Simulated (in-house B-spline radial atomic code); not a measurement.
The nobelium ion No²⁺; electrons: [Rn] 5f14. It is put inside a hard spherical wall of varying radius. The calculation used an in-house B-spline radial code at this level: non-relativistic LDA (Slater, VWN5), spherical fractional occupations, point nucleus, hard spherical wall, basis-set limit. The runs are spin-unpolarised. Wanted, and plotted below: the outer orbital energies.

The levels rise as the wall closes in: 5f goes from −29.1 eV at 8.95 bohr to 77.3 eV at 1.55 bohr and passes zero between 2.37 and 1.77 bohr. On compression 5f drops below 6p between 2.37 and 1.77 bohr and 5f drops below 6s between 1.77 and 1.55 bohr; in each crossing pair the level of higher l rises less. The fastest to rise is 6p (by 172.0 eV), the slowest 5f (by 106.4 eV): the wall presses hardest on the most extended orbitals.

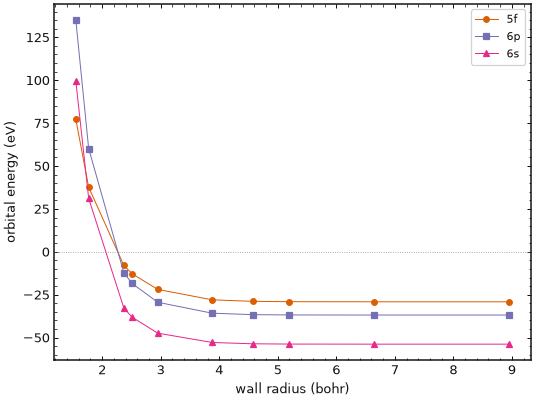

Time and hardware: 10 timed runs behind this took 0.03 to 0.05 s of wall time each (median 0.04 s), on one thread (processor not recorded).
